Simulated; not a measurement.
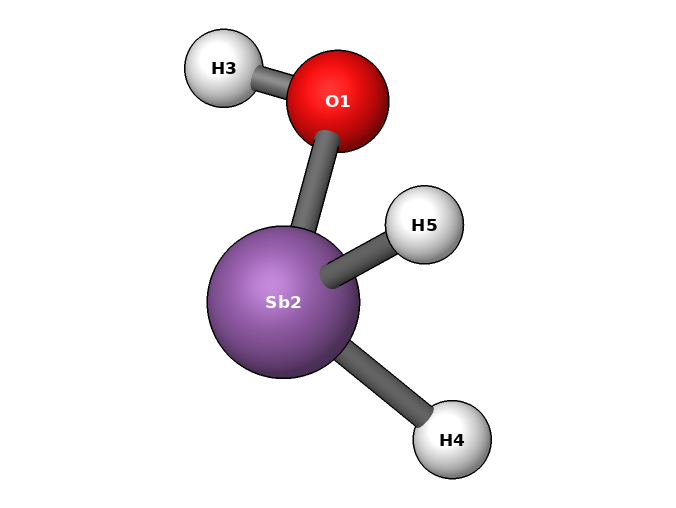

The questions are on Mulliken charges. The computed structure is the end point of a PBE-D4/def2-SVP optimisation. No frequency run is at hand to confirm it as a minimum. Method: RKS PBE-D4/def2-SVP, core potentials on Sb.

Which atom carries the highest charge (most positive or least negative)?

Answer. Sb2 (0.40 e).

And the lowest?

Answer. O1 (−0.44 e).

Give the Mulliken charges atom by atom.

```
atom  value (e)
  O1      −0.44
 Sb2       0.40
  H3       0.18
  H4      −0.07
  H5      −0.07
```

Mulliken values depend strongly on the basis set and can even reverse the polarity of a bond.

Time and hardware: the run behind this (5 atoms in its input) took 4.8 s (wall time) on 2 threads of Arm Neoverse V1. The host was shared with other jobs. The program was a development build.
